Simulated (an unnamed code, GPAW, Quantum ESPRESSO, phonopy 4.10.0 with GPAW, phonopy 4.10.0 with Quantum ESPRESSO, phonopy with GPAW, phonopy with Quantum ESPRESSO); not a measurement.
# SrLi (Pm-3m): converging finite-displacement phonons

Aim: how the phonons of SrLi (Pm-3m) from displaced cells move with one setting.

Method: DFT LDA, plane waves, GBRV ultrasoft pseudopotentials (first level), in Quantum ESPRESSO 7.5.

The structure was built from a prototype and need not be the compound's stable phase.

## (1) Starting point

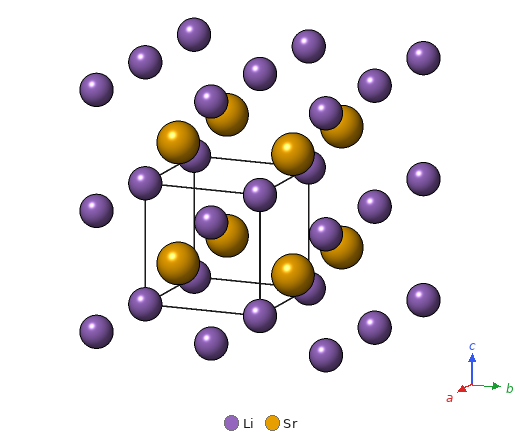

Start, viewed slightly off an axis; lithium purple, strontium orange. 2×2×2 cells are drawn. Some periodic images of atoms are drawn too.

## (2) A first look

A cheap run with smearing and empty bands tells whether the crystal has a gap, which sets the smearing width and the k meshes later on.

This step: DFT PBEsol, scalar-relativistic, plane waves, PAW; PAW set soft_1 (unnamed code).

Input file input.yaml:

```yaml
crystal:
  lattice:
    - [4.16401609, 0.0, 0.0]
    - [0.0, 4.16401609, 0.0]
    - [0.0, 0.0, 4.16401609]
  atoms:
    - { symbol: Li, position: [0.0, 0.0, 0.0] }
    - { symbol: Sr, position: [0.5, 0.5, 0.5] }
kpoints:
  mp_grid: { grid: [4, 4, 4] }
hamiltonian:
  xc: pbesol
  pseudopotentials: { kind: paw, paw: { folder: soft_1 }, xc_functional: pbe }
scf:
  occupations: { method: gaussian, width: 0.1 }
output:
  forces: true
  stress: true
  eigenvalues: true
```

On the command line:

```
$ dft run input.yaml --threads 4 --pin off --max-ram 9216MiB --backend cpu --events-out ev --progress --plain --runs-dir out
```

Numbers of over 12 decimals in the logs are rounded to 6 here.

The program printed:

```text
Engine: dft, aarch64-unknown-linux-gnu
Pseudopotentials: kind: paw
Pseudopotential: Li, paw, valence charge 3, recommended cutoff 420 eV (normal), soft_1/Li.paw
Pseudopotential: Sr, paw, valence charge 10, recommended cutoff 420 eV (normal), soft_1/Sr.paw
Functional definition: PBEsol
  exchange = pbesol_x
  correlation = pbesol_c
Crystal: 2 atoms, lattice volume = 72.200 Å³
Basis set: ecut = 420 eV, 1365 PW (Γ), exchange–correlation on 60×60×60 points (8 copies of the dense FFT grid, shifted against one another)
Bands: 11, of which v1, the nominal top of the filled ones, is band 7 counted from 1 (6 counted from 0)
Symmetry: 48 space group operations
Space group: Pm-3m (ITA 221), of the structure as read, at distance tolerance 4.2e-5 Å
k-points: 10 of 64
Non-local potential: Li, projectors of the file, l = 0: 3, l = 1: 2, l = 2: 1
Non-local potential: Sr, projectors of the file, l = 0: 3, l = 1: 2, l = 2: 2
[...]
E_ewald      = -617.933263
  E_core_change = 0.134348  (= ΣΔE_core)
  E_smearing   = -0.008447  (= −TS)
  E_closure    = 0.000000  (closes the sum)
  Σ components = -3695.289556   (vs F -3695.289556, Δ=0.00e0)
--- Forces (eV/Å), atoms counted from 1 ---
  atom   1  Li    -0.00000000     0.00000000    -0.00000000
  atom   2  Sr    -0.00000000    -0.00000000     0.00000000
  max |Σ_I F_I| component: 2.12e-30 eV/Å
--- Stress (GPa, compression-positive) ---
       -0.142634       0.000000       0.000000
        0.000000      -0.142634       0.000000
        0.000000       0.000000      -0.142634
  P = ⅓ Tr σ = -0.1426 GPa (-1.426 kbar)
--- Band table (eV; the first three rows and the last of 10) ---
  k-point 0: bands = [... 3 lower, -14.0992, -14.0992, 0.4790, 5.0691, 5.0691, 8.2114, 8.2114, 8.2114]
  k-point 1: bands = [... 3 lower, -14.0929, -14.0929, 1.0649, 4.4664, 5.3464, 7.0225, 7.0225, 8.2711]
  k-point 2: bands = [... 3 lower, -14.0866, -14.0866, 2.1924, 3.1185, 5.6994, 6.4890, 6.4890, 8.8342]
  k-point 9: bands = [... 3 lower, -14.2057, -14.2057, 3.9713, 3.9713, 3.9713, 7.6622, 7.6622, 7.6622]
[key lines of the parts left out:]
SCF converged after 6 iterations
Free energy (F): -3695.289556 eV
Fermi energy:    4.199572 eV
```

Run time: 0.41 s. Hardware: 4 threads of Arm Neoverse V1, shared host; peak memory 0.28 GiB.

Worked out from the results:

```yaml
pressure: -0.1426 GPa
volume_per_atom: 36.10 Å³
gap_on_the_k_mesh: 0 eV
```

No gap opens on this mesh, so smearing is kept; the start stands at -0.14 GPa.

## (3) The level's own cell, Quantum ESPRESSO LDA

A level has its own equilibrium cell, which is sought here; levels that aren't relaxed below take the first one's cell. Plane waves with GBRV ultrasoft potentials: the basis doesn't move with the atoms and converges with the cutoff.

This step: DFT LDA, plane waves, GBRV ultrasoft pseudopotentials (Quantum ESPRESSO 7.5).

Input file relax.py:

```python
import os
import numpy as np
from ase.io import read, write
from ase.calculators.espresso import Espresso, EspressoProfile
from ase.constraints import FixSymmetry
from ase.optimize import BFGS
from ase.filters import FrechetCellFilter

def calculator(label):
    return Espresso(profile=EspressoProfile(command='mpirun -n 4 pw.x -nk 4', pseudo_dir=os.path.abspath('pseudo')), directory=label,
                    pseudopotentials={'Li': 'Li.upf', 'Sr': 'Sr.upf'}, kpts=(10, 10, 10),
                    input_data=dict(ecutwfc=61.0, ecutrho=366.0, occupations='smearing', smearing='fd', degauss=0.00735, conv_thr=1e-10,
                                    mixing_beta=0.7, electron_maxstep=200, tprnfor=True, tstress=True, disk_io='none'))

atoms = read('POSCAR')
atoms.set_constraint(FixSymmetry(atoms, symprec=1e-3))
atoms.calc = calculator('relax')
opt = BFGS(FrechetCellFilter(atoms), trajectory='relax.traj')
if not opt.run(fmax=0.002, steps=80):
    raise RuntimeError('relaxation not converged')
print('cell', atoms.cell.cellpar().round(4), 'volume per atom', round(atoms.get_volume() / len(atoms), 4))
```

Input file POSCAR:

```
Li Sr
 1.0000000000000000
     4.1640160899999996    0.0000000000000000    0.0000000000000000
     0.0000000000000000    4.1640160899999996    0.0000000000000000
     0.0000000000000000    0.0000000000000000    4.1640160899999996
 Li  Sr 
   1   1
Direct
  0.0000000000000000  0.0000000000000000  0.0000000000000000
  0.5000000000000000  0.5000000000000000  0.5000000000000000
```

On the command line:

```
$ python relax.py
```

The program printed:

```text
[clock times left out]
Step          Energy          fmax
BFGS:    0    -1149.689892        0.137918
BFGS:    1    -1149.690680        0.129349
BFGS:    2    -1149.696028        0.006384
BFGS:    3    -1149.696064        0.000063
cell [ 4.1014  4.1014  4.1014 90.     90.     90.    ] volume per atom 34.4955
```

Relaxation path:

```
step  energy less that of the first step (eV)  volume (Å³)
   1                                   0.0000        72.20
   2                                  -0.0008        71.99
   3                                  -0.0061        68.85
   4                                  -0.0062        68.99
```

| conventional cell, symmetrised | before | after | change |
| --- | --- | --- | --- |
| a (Å) | 4.164 | 4.101 | -1.5 % |
| b (Å) | 4.164 | 4.101 | -1.5 % |
| c (Å) | 4.164 | 4.101 | -1.5 % |
| volume (Å³/atom) | 36.10 | 34.50 | -4.4 % |

Final coordinates:

```
Li Sr
1.0
     4.10139    0.00000    0.00000
     0.00000    4.10139    0.00000
     0.00000    0.00000    4.10139
Li Sr
1 1
Cartesian
  0.0000 0.0000 0.0000
  2.0507 2.0507 2.0507
```

Numbers from this step:

- volume per atom: 34.50 Å³

The cutoff is raised for this step, since the stress converges more slowly than the forces and a low one would shrink the cell.

## (4) Displaced cells, Quantum ESPRESSO LDA (own cell)

At the zone centre all cells move alike, so single atoms of the unit cell are moved, by 0.02 Å along the few directions that symmetry leaves unlike. A plane-wave run of another program serves as the yardstick of the series.

Input file forces.py:

```python
import os
import numpy as np
from ase.io import read, write
from ase.calculators.espresso import Espresso, EspressoProfile
from glob import glob

def calculator(label):
    return Espresso(profile=EspressoProfile(command='mpirun -n 4 pw.x -nk 4', pseudo_dir=os.path.abspath('pseudo')), directory=label,
                    pseudopotentials={'Li': 'Li.upf', 'Sr': 'Sr.upf'}, kpts=(10, 10, 10),
                    input_data=dict(ecutwfc=45.0, ecutrho=270.0, occupations='smearing', smearing='fd', degauss=0.00735, conv_thr=1e-10,
                                    mixing_beta=0.7, electron_maxstep=200, tprnfor=True, tstress=False, disk_io='none'))

forces = []
for name in sorted(glob('POSCAR-*')):
    atoms = read(name, format='vasp')
    atoms.calc = calculator(name.replace('POSCAR', 'disp'))
    forces.append(atoms.get_forces())
    print(name, 'energy', round(atoms.get_potential_energy(), 6), 'eV  largest force', round(float(abs(forces[-1]).max()), 5), 'eV/A', flush=True)
np.save('forces.npy', np.array(forces))
```

Input file POSCAR:

```
Li Sr
 1.0000000000000000
     4.1013865999999970    0.0000000000000000    0.0000000000000000
     0.0000000000000000    4.1013865999999970    0.0000000000000000
     0.0000000000000000    0.0000000000000000    4.1013865999999970
 Li  Sr 
   1   1
Direct
  0.0000000000000000  0.0000000000000000  0.0000000000000000
  0.5000000000000000  0.5000000000000000  0.5000000000000000
```

Input file displace.py:

```python
import phonopy
from phonopy.interface.calculator import read_crystal_structure, write_supercells_with_displacements

cell, info = read_crystal_structure('POSCAR', interface_mode='vasp')
ph = phonopy.Phonopy(cell, supercell_matrix=[1, 1, 1], primitive_matrix='P')
ph.generate_displacements(distance=0.02)
write_supercells_with_displacements('vasp', ph.supercell, ph.supercells_with_displacements)
ph.save('phonopy_disp.yaml')
print(len(ph.supercells_with_displacements), 'displaced supercells of', len(ph.supercell), 'atoms')
```

On the command line:

```
$ python displace.py
$ python forces.py
```

The program printed:

```text
POSCAR-001 energy -1149.695408 eV  largest force 0.02724 eV/A
POSCAR-002 energy -1149.695352 eV  largest force 0.02733 eV/A
```

The largest force component is 0.027 eV/Å. The forces are taken at 45 Ry, well under the cutoff of the relaxation, so they carry a larger basis error.

## (5) Force constants by phonopy, Quantum ESPRESSO LDA (own cell)

Forces over shifts give the constants, symmetry fills in the rest, and the drift of the forces is removed so that the acoustic modes vanish at Γ.

Input file phonons.py:

```python
import numpy as np
import phonopy

ph = phonopy.load('phonopy_disp.yaml', produce_fc=False, is_nac=False)
f = np.load('forces.npy')
ph.forces = f - f.mean(axis=1, keepdims=True)
ph.produce_force_constants()
ph.symmetrize_force_constants()
ph.run_qpoints([[0, 0, 0]])
print('THz', np.round(ph.qpoints.frequencies[0], 3))
ph.set_irreps([0, 0, 0], degeneracy_tolerance=0.05)
ph.show_irreps()
```

On the command line:

```
$ python phonons.py
```

The program printed:

```text
THz [0.  0.  0.  7.2 7.2 7.2]

-------------------------------
  Irreducible representations
-------------------------------
q-point: [0. 0. 0.]
Point group: m-3m
Point group at q-point: m-3m

Original rotation matrices:

     1         2         3         4         5         6
 --------  --------  --------  --------  --------  --------
  1  0  0  -1  0  0   0 -1  0   0  1  0  -1  0  0   1  0  0
  0  1  0   0 -1  0   1  0  0  -1  0  0   0 -1  0   0  1  0
  0  0  1   0  0 -1   0  0  1   0  0 -1   0  0  1   0  0 -1

     7         8         9        10        11        12
 --------  --------  --------  --------  --------  --------
  0  1  0   0 -1  0   1  0  0  -1  0  0   0 -1  0   0  1  0
 -1  0  0   1  0  0   0 -1  0   0  1  0  -1  0  0   1  0  0
  0  0  1   0  0 -1   0  0 -1   0  0  1   0  0 -1   0  0  1

    13        14        15        16        17        18
 --------  --------  --------  --------  --------  --------
 -1  0  0   1  0  0   0  1  0   0 -1  0   0  0  1   0  0 -1
  0  1  0   0 -1  0   1  0  0  -1  0  0   1  0  0  -1  0  0
  0  0 -1   0  0  1   0  0 -1   0  0  1   0  1  0   0 -1  0

    19        20        21        22        23        24
 --------  --------  --------  --------  --------  --------
  0  0  1   0  0 -1   0  0  1   0  0 -1   0  0  1   0  0 -1
  0 -1  0   0  1  0  -1  0  0   1  0  0   0  1  0   0 -1  0
  1  0  0  -1  0  0   0 -1  0   0  1  0  -1  0  0   1  0  0

    25        26        27        28        29        30
 --------  --------  --------  --------  --------  --------
  0  0 -1   0  0  1   0  0 -1   0  0  1   0  0 -1   0  0  1
  1  0  0  -1  0  0   0 -1  0   0  1  0  -1  0  0   1  0  0
  0 -1  0   0  1  0  -1  0  0   1  0  0   0  1  0   0 -1  0

    31        32        33        34        35        36
 --------  --------  --------  --------  --------  --------
  0  0 -1   0  0  1   0  1  0   0 -1  0   1  0  0  -1  0  0
[...]
37        38        39        40        41        42
 --------  --------  --------  --------  --------  --------
[...]
43        44        45        46        47        48
 --------  --------  --------  --------  --------  --------
[...]
Transformation matrix:

 1.000  0.000  0.000
 0.000  1.000  0.000
 0.000  0.000  1.000

Rotation matrices after transformation matrix:

     E         i        C4        S4       C4^2       sgh
 --------  --------  --------  --------  --------  --------
[...]
C4        S4       C4^2       sgh       C2        sgd
 --------  --------  --------  --------  --------  --------
[...]
C4^2       sgh       C2        sgd       C3        S6
 --------  --------  --------  --------  --------  --------
[...]
C2        sgd       C3        S6        C4        S4
 --------  --------  --------  --------  --------  --------
[...]
C3        S6        C2        sgd       C3        S6
 --------  --------  --------  --------  --------  --------
[...]
C4        S4        C3        S6        C4        S4
 --------  --------  --------  --------  --------  --------
[...]
0  1  0   0 -1  0   0  0  1   0  0 -1   0  0  1   0  0 -1
  1  0  0  -1  0  0   1  0  0  -1  0  0   0 -1  0   0  1  0

    C3        S6        C2        sgd       C3        S6
 --------  --------  --------  --------  --------  --------
  0 -1  0   0  1  0  -1  0  0   1  0  0   0 -1  0   0  1  0
  0  0  1   0  0 -1   0  0  1   0  0 -1   0  0 -1   0  0  1
 -1  0  0   1  0  0   0  1  0   0 -1  0   1  0  0  -1  0  0

    C2        sgd       C3        S6        C4        S4
 --------  --------  --------  --------  --------  --------
 -1  0  0   1  0  0   0  1  0   0 -1  0   1  0  0  -1  0  0
  0  0 -1   0  0  1   0  0 -1   0  0  1   0  0 -1   0  0  1
  0 -1  0   0  1  0  -1  0  0   1  0  0   0  1  0   0 -1  0

Character table:

  1 (  -0.000): T1u
    ( 3,   0.0) ( 3, 180.0) ( 1,   0.0) ( 1, 180.0) ( 1, 180.0) ( 1,   0.0)
    ( 1,   0.0) ( 1, 180.0) ( 1, 180.0) ( 1,   0.0) ( 1, 180.0) ( 1,   0.0)
    ( 1, 180.0) ( 1,   0.0) ( 1, 180.0) ( 1,   0.0) ( 0,   0.0) ( 0,   0.0)
    ( 1, 180.0) ( 1,   0.0) ( 0,   0.0) ( 0,   0.0) ( 1,   0.0) ( 1, 180.0)
    ( 0,   0.0) ( 0,   0.0) ( 1, 180.0) ( 1,   0.0) ( 0,   0.0) ( 0,   0.0)
    ( 1,   0.0) ( 1, 180.0) ( 0,   0.0) ( 0,   0.0) ( 1,   0.0) ( 1, 180.0)
    ( 0,   0.0) ( 0,   0.0) ( 1, 180.0) ( 1,   0.0) ( 0,   0.0) ( 0,   0.0)
    ( 1, 180.0) ( 1,   0.0) ( 0,   0.0) ( 0,   0.0) ( 1,   0.0) ( 1, 180.0)

  4 (   7.200): T1u
    ( 3,   0.0) ( 3, 180.0) ( 1,   0.0) ( 1, 180.0) ( 1, 180.0) ( 1,   0.0)
    ( 1,   0.0) ( 1, 180.0) ( 1, 180.0) ( 1,   0.0) ( 1, 180.0) ( 1,   0.0)
    ( 1, 180.0) ( 1,   0.0) ( 1, 180.0) ( 1,   0.0) ( 0,   0.0) ( 0,   0.0)
    ( 1, 180.0) ( 1,   0.0) ( 0,   0.0) ( 0,   0.0) ( 1,   0.0) ( 1, 180.0)
    ( 0,   0.0) ( 0,   0.0) ( 1, 180.0) ( 1,   0.0) ( 0,   0.0) ( 0,   0.0)
    ( 1,   0.0) ( 1, 180.0) ( 0,   0.0) ( 0,   0.0) ( 1,   0.0) ( 1, 180.0)
    ( 0,   0.0) ( 0,   0.0) ( 1, 180.0) ( 1,   0.0) ( 0,   0.0) ( 0,   0.0)
    ( 1, 180.0) ( 1,   0.0) ( 0,   0.0) ( 0,   0.0) ( 1,   0.0) ( 1, 180.0)
```

Worked out from the results:

| Quantity | Value |
| --- | --- |
| highest optical zone-centre mode (no LO-TO term) | 240.2 cm⁻¹ |
| lowest optical zone-centre mode | 240.2 cm⁻¹ |

No LO-TO term; unit eigenvectors of the mass-weighted matrix. Modes at Γ, with each element's share of the kinetic energy:

```csv
mode,frequency (cm⁻¹),symmetry,Li %,Sr %
1,0.0,T1u,7,93
2,0.0,T1u,7,93
3,0.0,T1u,7,93
4,240.2,T1u,93,7
5,240.2,T1u,93,7
6,240.2,T1u,93,7
```

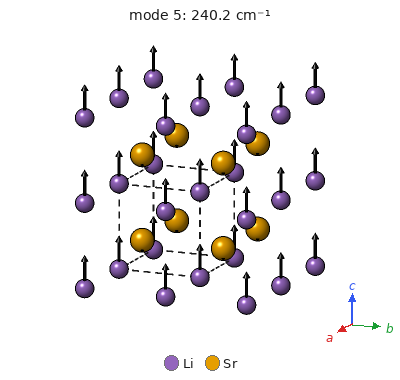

Displacement patterns of mode 5 at Γ; arrows are exaggerated. 2×2×2 cells are drawn. Some periodic images of atoms are drawn too.

The lowest optical mode at Γ lies at 240 cm⁻¹.

## (6) Forces on displaced atoms, shift 0.02 Å

A small shift can drown in the noise of the forces and a large one picks up anharmonic terms, so the shift is scanned. Plane waves don't move with the atoms and converge with the cutoff; the PAW setups add fixed atomic parts.

This step: DFT LDA, scalar-relativistic, plane waves, GPAW PAW setups (GPAW 26.7.0).

Input file forces.py:

```python
import os
import numpy as np
from ase.io import read, write
from gpaw import GPAW, PW, FermiDirac
from glob import glob
from ase.parallel import parprint, world

def calculator(label):
    return GPAW(mode=PW(650), xc='LDA', kpts={'size': (10, 10, 10), 'gamma': True}, occupations=FermiDirac(0.1),
                convergence={'forces': 1e-4, 'density': 1e-7}, maxiter=200, txt=label + '.txt')

forces = []
for name in sorted(glob('POSCAR-*')):
    atoms = read(name, format='vasp')
    atoms.calc = calculator(name.replace('POSCAR', 'disp'))
    forces.append(atoms.get_forces())
    parprint(name, 'energy', round(atoms.get_potential_energy(), 6), 'eV  largest force', round(float(abs(forces[-1]).max()), 5), 'eV/A', flush=True)
if world.rank == 0:
    np.save('forces.npy', np.array(forces))
```

POSCAR is that of step 4.

displace.py is that of step 4.

On the command line:

```
$ python displace.py
$ mpirun -n 4 gpaw python forces.py
```

The program printed:

```text
POSCAR-001 energy -3.925924 eV  largest force 0.02743 eV/A
POSCAR-002 energy -3.925924 eV  largest force 0.02743 eV/A
```

The largest force component is 0.027 eV/Å.

## (7) Force constants by phonopy, shift 0.02 Å

phonons.py is that of step 5.

On the command line:

```
$ python phonons.py
```

The program printed:

```text
THz [0.    0.    0.    7.219 7.219 7.219]

-------------------------------
  Irreducible representations
-------------------------------
q-point: [0. 0. 0.]
Point group: m-3m
Point group at q-point: m-3m

Original rotation matrices:

     1         2         3         4         5         6
 --------  --------  --------  --------  --------  --------
  1  0  0  -1  0  0   0 -1  0   0  1  0  -1  0  0   1  0  0
  0  1  0   0 -1  0   1  0  0  -1  0  0   0 -1  0   0  1  0
  0  0  1   0  0 -1   0  0  1   0  0 -1   0  0  1   0  0 -1

     7         8         9        10        11        12
 --------  --------  --------  --------  --------  --------
[...]
13        14        15        16        17        18
 --------  --------  --------  --------  --------  --------
[...]
37        38        39        40        41        42
[...]
43        44        45        46        47        48
[...]
Transformation matrix:

 1.000  0.000  0.000
 0.000  1.000  0.000
 0.000  0.000  1.000

Rotation matrices after transformation matrix:

[...]
C4        S4       C4^2       sgh       C2        sgd
[...]
C4^2       sgh       C2        sgd       C3        S6
[...]
C2        sgd       C3        S6        C4        S4
[...]
C3        S6        C2        sgd       C3        S6
[...]
C4        S4        C3        S6        C4        S4
[...]
C3        S6        C2        sgd       C3        S6
 --------  --------  --------  --------  --------  --------
[...]
C2        sgd       C3        S6        C4        S4
 --------  --------  --------  --------  --------  --------
[...]
0  0 -1   0  0  1   0  0 -1   0  0  1   0  0 -1   0  0  1
  0 -1  0   0  1  0  -1  0  0   1  0  0   0  1  0   0 -1  0

Character table:

  1 (  -0.000): T1u
    ( 3,   0.0) ( 3, 180.0) ( 1,   0.0) ( 1, 180.0) ( 1, 180.0) ( 1,   0.0)
    ( 1,   0.0) ( 1, 180.0) ( 1, 180.0) ( 1,   0.0) ( 1, 180.0) ( 1,   0.0)
    ( 1, 180.0) ( 1,   0.0) ( 1, 180.0) ( 1,   0.0) ( 0,   0.0) ( 0,   0.0)
[...]
4 (   7.219): T1u
[...]
( 0,   0.0) ( 0,   0.0) ( 1, 180.0) ( 1,   0.0) ( 0,   0.0) ( 0,   0.0)
    ( 1, 180.0) ( 1,   0.0) ( 0,   0.0) ( 0,   0.0) ( 1,   0.0) ( 1, 180.0)
```

The highest optical mode goes from 240.2 cm⁻¹ in the first run to 240.8 cm⁻¹ in the same cell.

## (8) Side by side: Quantum ESPRESSO LDA GBRV ultrasoft 45 (own cell) and GPAW LDA 650, shift 0.02 A

Modes are matched by rank at each shared wavevector, so modes of unlike symmetry can be paired where their order differs.

Numbers from this step:

| Quantity | Value |
| --- | --- |
| root-mean-square difference | 0.63 cm⁻¹ |
| largest difference | 0.63 cm⁻¹ |

Mode numbers are those of the first run; the acoustic modes at Γ are left out. Frequencies side by side, by row:

```csv
q (reciprocal lattice),mode,Quantum ESPRESSO LDA GBRV ultrasoft 45 (own cell) (cm⁻¹),"GPAW LDA 650, shift 0.02 A (cm⁻¹)"
0 0 0,4,240.2,240.8
0 0 0,5,240.2,240.8
0 0 0,6,240.2,240.8
```

The largest difference on the solved modes is 0.63 cm⁻¹, 0.26 % of the first level's highest frequency.

## (9) Forces on displaced atoms, shift 0.001 Å

forces.py is that of step 6.

POSCAR is that of step 6.

displace.py: that of step 6 with these lines changed.

```diff
@@ -5,3 +5,3 @@
 ph = phonopy.Phonopy(cell, supercell_matrix=[1, 1, 1], primitive_matrix='P')
-ph.generate_displacements(distance=0.02)
+ph.generate_displacements(distance=0.001)
 write_supercells_with_displacements('vasp', ph.supercell, ph.supercells_with_displacements)
```

On the command line:

```
$ python displace.py
$ mpirun -n 4 gpaw python forces.py
```

The program printed:

```text
POSCAR-001 energy -3.926198 eV  largest force 0.00137 eV/A
POSCAR-002 energy -3.926198 eV  largest force 0.00137 eV/A
```

The largest force component is 0.0014 eV/Å; forces this small want a tight SCF.

(Part 1 of 3 ends here.)

[Host names and launcher messages were left out of these logs when they were recorded.]

[Logs are printed without paths, hosts, clocks, repeated set-up lines and the standing remarks that a program may print on its own settings, such as how far it seeks lower states.]

[Hosts, paths, dates, database ids (printed as entryN), source tags and the programs' standing remarks are cut or masked in the printed files.]
